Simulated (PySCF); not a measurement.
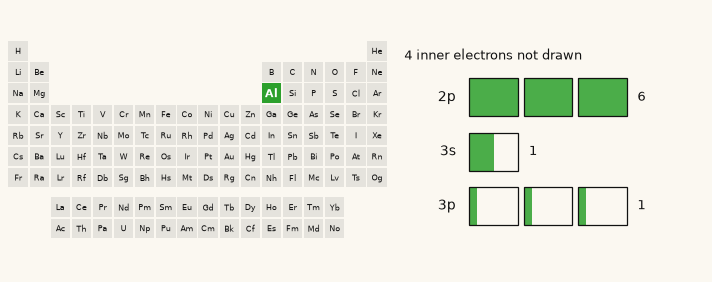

Figure 1. Left, the place of aluminium in the periodic table; right, the outer shells of the nominal configuration: a box for each of the 2l + 1 orbitals, shaded by the share of the shell that is filled, with the electron count at the right.

**Run report: Al⁺, atomic calculation**

Al⁺, configuration 1s2 2s2 2p6 3s1 3p1, multiplicity 1. Computed at this level: unrestricted LDA, x2c-QZVPPall, spin-free X2C-1e, Gaussian nucleus (PySCF).

## Summary

```tsv
quantity	value
outcome	converged
total energy	−241.327377 hartree
⟨S²⟩	1.000
⟨L²⟩	2.01
SCF iterations	6
hardware	1 CPU thread, shared host
```

## Remarks

The driver held the occupations shell by shell, and empty s levels lie below the filled 3p. This is not the ground configuration of the species. ⟨S²⟩ is 1.00 where a pure state of this multiplicity has 0.00, so the determinant is spin-contaminated.

## Input
```python
from pyscf import gto, scf, dft, mp, cc
import basis_set_exchange as bse
mol = gto.M(atom="Al 0 0 0", charge=1, spin=0, symmetry="D2h",
            basis=gto.basis.parse(bse.get_basis("x2c-QZVPPall", elements=["Al"], fmt="nwchem")),
            nucmod="G")
mf = dft.UKS(mol, xc="LDA,VWN").sfx2c1e()
mf.irrep_nelec = {'Ag': (2, 3), 'B1u': (1, 1), 'B2u': (2, 1), 'B3u': (1, 1)}
mf.kernel()
```

The script is an equivalent of what the driver set up; the driver started from orbitals of its own, so the log can be shorter than this script's would be, and it computed the properties (radii, ⟨L²⟩, response) afterwards. It held the occupations shell by shell, which the script's counts by irreducible representation don't always enforce.

## The program's output (extracts)
```
damping factor = 0
level_shift factor = 0
DIIS = <class 'pyscf.scf.diis.CDIIS'>
diis_start_cycle = 1
diis_space = 10
diis_damp = 0
SCF conv_tol = 1e-09
SCF conv_tol_grad = None
number electrons alpha = 6  beta = 6
XC functionals = LDA,VWN
    P. A. M. Dirac.,  Math. Proc. Cambridge Philos. Soc. 26, 376 (1930)
    F. Bloch.,  Z. Phys. 57, 545 (1929)
    S. H. Vosko, L. Wilk, and M. Nusair.,  Can. J. Phys. 58, 1200 (1980)
cycle= 1 E= -241.327135073756  delta_E= -0.0151  |g|= 0.0536  |ddm|= 0.206
cycle= 2 E= -241.327284445401  delta_E= -0.000149  |g|= 0.03  |ddm|= 0.024
cycle= 3 E= -241.327376211746  delta_E= -9.18e-05  |g|= 0.00212  |ddm|= 0.0102
cycle= 4 E= -241.32737686139  delta_E= -6.5e-07  |g|= 0.000117  |ddm|= 0.00112
cycle= 5 E= -241.327376865502  delta_E= -4.11e-09  |g|= 1.04e-05  |ddm|= 0.000176
cycle= 6 E= -241.327376865556  delta_E= -5.37e-11  |g|= 8.5e-08  |ddm|= 1.5e-05
converged SCF energy = -241.327376865556  <S^2> = 1.0000166  2S+1 = 2.2360828
```

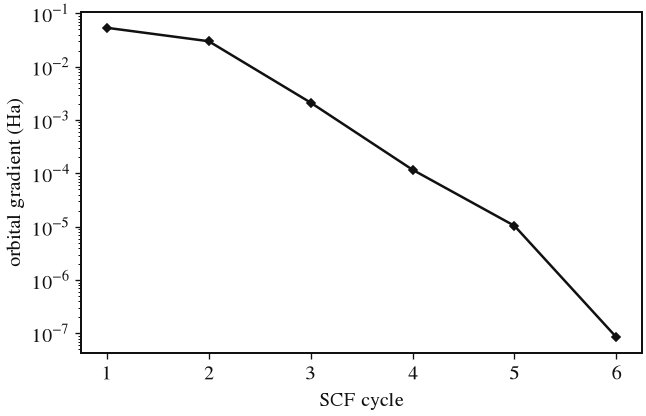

Figure 2. Convergence: orbital gradient against the SCF cycle. The residual falls at every step. It goes from 0.054 to 8.5×10⁻⁸ in 6 steps.
